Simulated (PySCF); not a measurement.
C₃H₅FN₂Si (SMILES F[SiH2]n1ccnc1)

The calculation's input:

```
{"job": {"kind": "uv", "xc": "CAM-B3LYP", "basis": "def2-SVPD", "nstates": 8, "ntriplets": 3}, "charge": 0, "multiplicity": 1}
F      2.560083     1.056188    -0.022110
Si     1.828597    -0.367647     0.017673
N      0.133469     0.032386    -0.002662
C     -0.920358    -0.853659     0.017835
C     -2.059795    -0.115944    -0.009217
N     -1.746506     1.212340    -0.045829
C     -0.455344     1.269136    -0.041064
H      2.181298    -0.987395     1.282178
H      2.192463    -1.063880    -1.203096
H     -0.754773    -1.910824     0.049273
H     -3.080310    -0.441556    -0.004872
H      0.122373     2.170170    -0.064136
```

Command:

```sh
OMP_NUM_THREADS=1 python probes_run.py task.json out
```

Geometry: GFN2-xTB.

Method: PySCF, CAM-B3LYP/def2-SVPD, SCF density, gas phase.

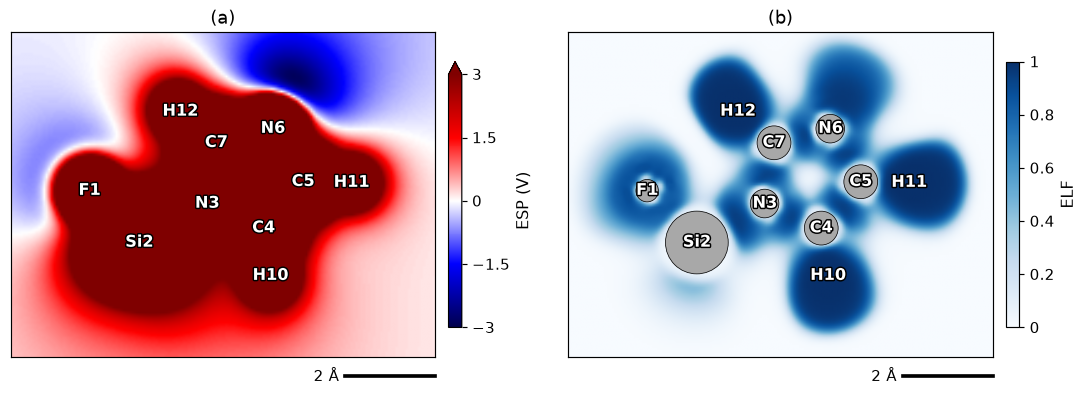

Figure 1. (a) molecular electrostatic potential; (b) electron localisation function on the plane of atoms N6, C7 and H12. Grey discs cover the atomic cores in the ELF map.

Question: What does the map show?

Answer: Atoms in the plane: F, Si, N, C and H.
C–N (1.29 Å): the ELF peaks at about 0.90 between the atoms, as expected for a covalent bond.
C–C (1.36 Å): the ELF peaks at about 0.95 between the atoms, as expected for a covalent bond.
Si–F (1.60 Å): the ELF peaks at about 0.85 in the valence shell of F, 0.5 Å from its nucleus, and is about 0.45 at the midpoint.
Si–N (1.74 Å): the ELF peaks at about 0.95 between the atoms: a polar covalent bond.
C–H (1.07 Å): the ELF climbs to about 1 towards the hydrogen, as it does in any bond to H (a covalent bond by its length).
The ELF also peaks beside F1 and N6, away from the bonds: lone-pair regions.
In this plane, outside the dense part of the molecule, the potential is most negative (−2.9 V) near N6.

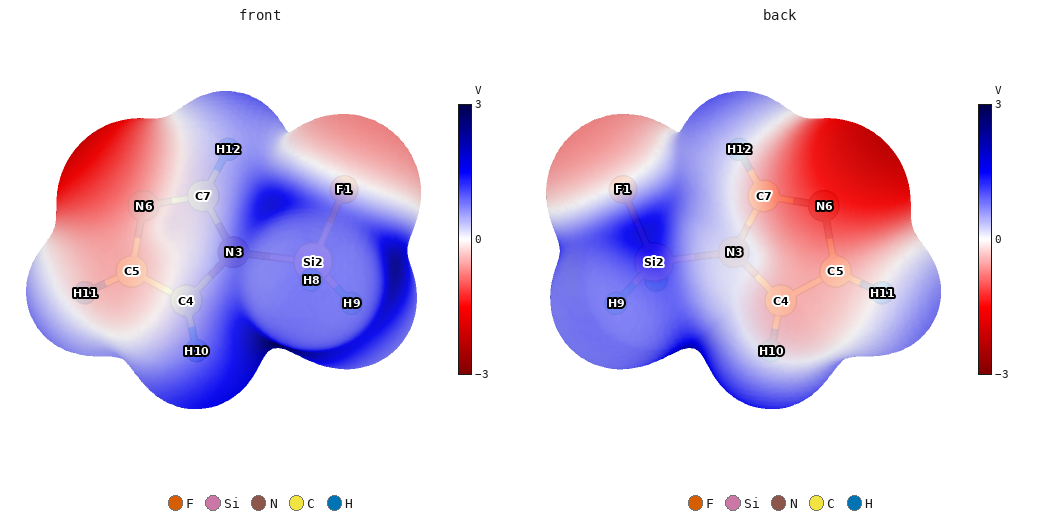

Figure 2. The electrostatic potential painted on the density surface at 0.002 e/bohr³, seen from the front and from behind; red is negative and blue positive.

Question: Describe the electrostatic potential map.

Answer: The most negative region (about −2.1 V, or −48 kcal/mol for a unit charge) lies over N6, the most positive (about +2.7 V, or +62 kcal/mol for a unit charge) over Si2. N6 is a likely acceptor of a hydrogen bond.

Run time: the TDDFT CAM-B3LYP/def2-SVPD run behind this (12 atoms in its input) took 36 s on one thread of Arm Neoverse V2, with a peak memory of 0.8 GiB. The host was shared with other jobs.
